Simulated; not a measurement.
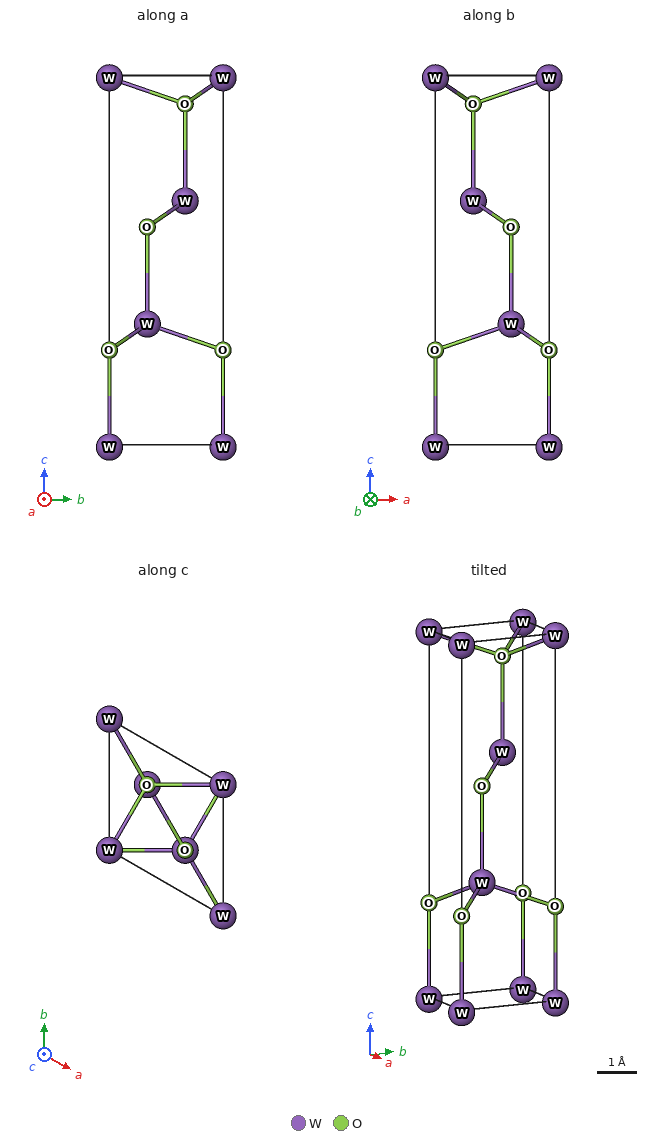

An orthographic ball-and-stick view of the structure, along the a axis, along the b axis, along the c axis and slightly off an axis. The conventional unit cell is outlined; an atom on or near a face, edge or corner is repeated at each equivalent position.

Lattice parameters: a = 3.4466 Å, b = 3.4466 Å, c = 9.7023 Å, α = 90.000°, β = 90.000°, γ = 120.000°.

Question: Transcribe the picture into a CIF in P1 with every atom of the cell, with free fractional coordinates to two decimals.

Answer:
```cif
data_structure
_symmetry_space_group_name_H-M 'P 1'
_symmetry_Int_Tables_number 1
_cell_length_a 3.4466
_cell_length_b 3.4466
_cell_length_c 9.7023
_cell_angle_alpha 90.000
_cell_angle_beta 90.000
_cell_angle_gamma 120.000
_cell_volume 99.82
loop_
_atom_site_label
_atom_site_type_symbol
_atom_site_fract_x
_atom_site_fract_y
_atom_site_fract_z
_atom_site_occupancy
W1 W 0.6667 0.3333 0.33 1
O1 O 0.00 0.00 0.26 1
W2 W 0.3333 0.6667 0.66 1
O2 O 0.6667 0.3333 0.59 1
W3 W 0.00 0.00 0.99 1
O3 O 0.3333 0.6667 0.92 1
```

The model was built from a structure type filled with these elements by a generator (whether the compound takes this form wasn't checked). The structure drawn was relaxed with the program, DFT PBE+U, scalar-relativistic, plane waves, PAW.

Cost: a run of the PBE+U cell relaxation behind this (4 atoms in its input) needed 4.9 min (wall time) on one thread of AMD EPYC 7R43 (Zen 3), with a peak memory of 0.59 GiB. The command was `dft run input.yaml --threads 1 --pin off --max-ram 2560MiB --backend cpu --events-out ev --progress --plain --runs-dir out`. The host was shared with other jobs. The program was a development build.
